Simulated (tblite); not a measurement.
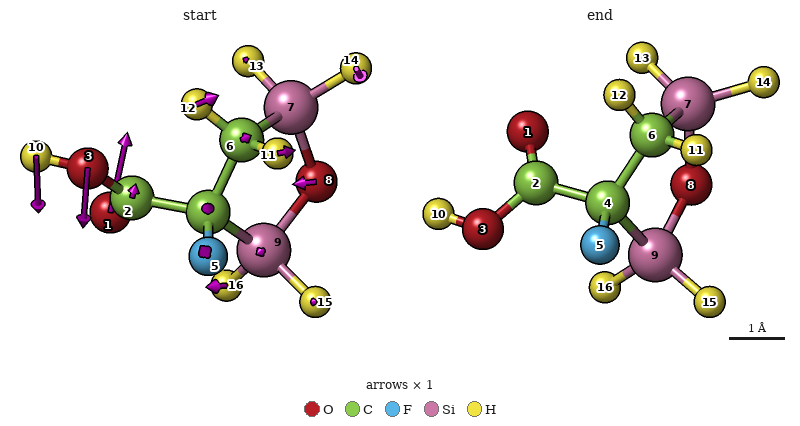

The structure of C3H7FO3Si2 before (left) and after (right) a relaxation, at one scale. The purple arrows give the displacements, at their true length.

The picture is a ball-and-stick view, seen at a tilt.

The calculation used GFN2-xTB geometry optimisation, gas phase in tblite 0.8.0. 

Question: Summarise the run.

Answer: The energy falls by 1.201 eV in 105 geometry steps. The atom that moves furthest after the best rigid fit is O1 (1.61 Å). By element the largest moves are O 1.61 Å, H 1.41 Å, F 0.40 Å, C 0.32 Å, Si 0.22 Å. Some distances before and after: C4–Si9 1.812 → 1.954 Å, O8–Si9 1.721 → 1.618 Å, C2–O3 1.408 → 1.334 Å, C6–Si7 1.841 → 1.906 Å. Bond angles that change, for instance: Si7–O8–Si9 104.2° → 121.3°, C2–O3–H10 123.3° → 110.1°, C4–Si9–O8 107.9° → 96.1°. Groups turn about C2–C4 by about 85°.

Cost: the GFN2-xTB geometry optimisation behind this (16 atoms in its input) took 0.93 s on one thread of Arm Neoverse V1, with a peak memory of 0.18 GiB. The host was shared with other jobs.
